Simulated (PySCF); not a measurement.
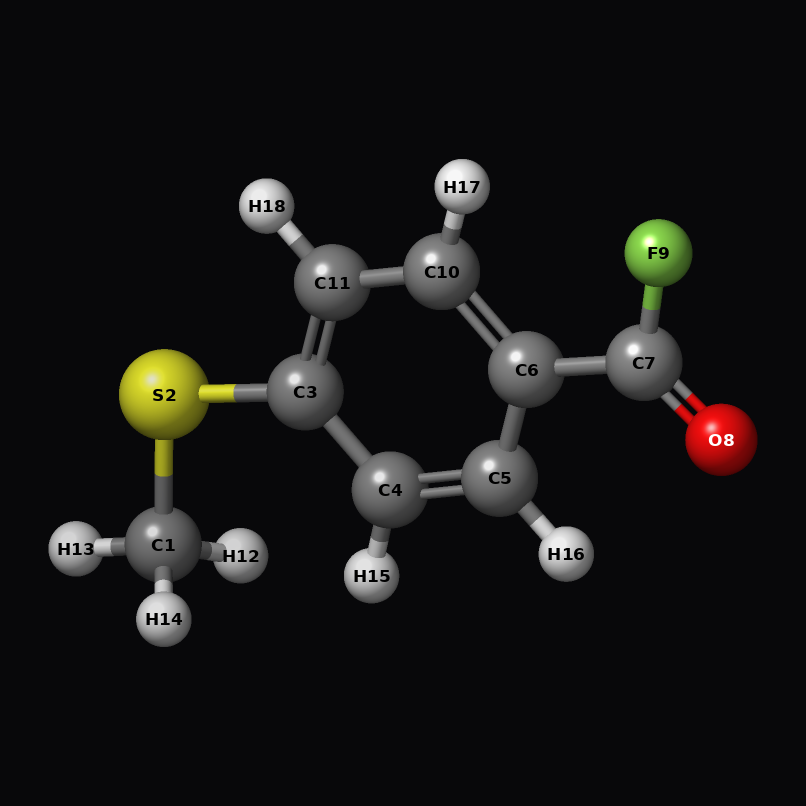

The computed structure is the end point of a PBE0-D3(BJ)/def2-SVP optimisation. No frequency run is at hand to confirm it as a minimum. Method: B3LYP/pcJ-1 indirect spin-spin coupling, non-relativistic, gas phase (PySCF 2.14.0). Isotopes: 13C, 19F, 1H, 17O, 33S.

Give the spin–spin coupling constants of these pairs, with the number of bonds between them: C7/F9, C6/F9, O8/F9, C5/F9, F9/C10.

```csv
pair,bonds apart,J (Hz)
"C7, F9",1,−402.9
"C6, F9",2,64.3
"O8, F9",2,59.7
"C5, F9",3,9.7
"F9, C10",3,−1.3
```

Density functionals are unreliable for couplings to fluorine, so those rows may be far off.

Cost: the B3LYP/pcJ-1 indirect spin-spin coupling run behind this (18 atoms in its input) needed 1.9 min on one thread of Intel Xeon 6975P-C, with a peak memory of 1.9 GiB. The host was shared, so the time is rough.
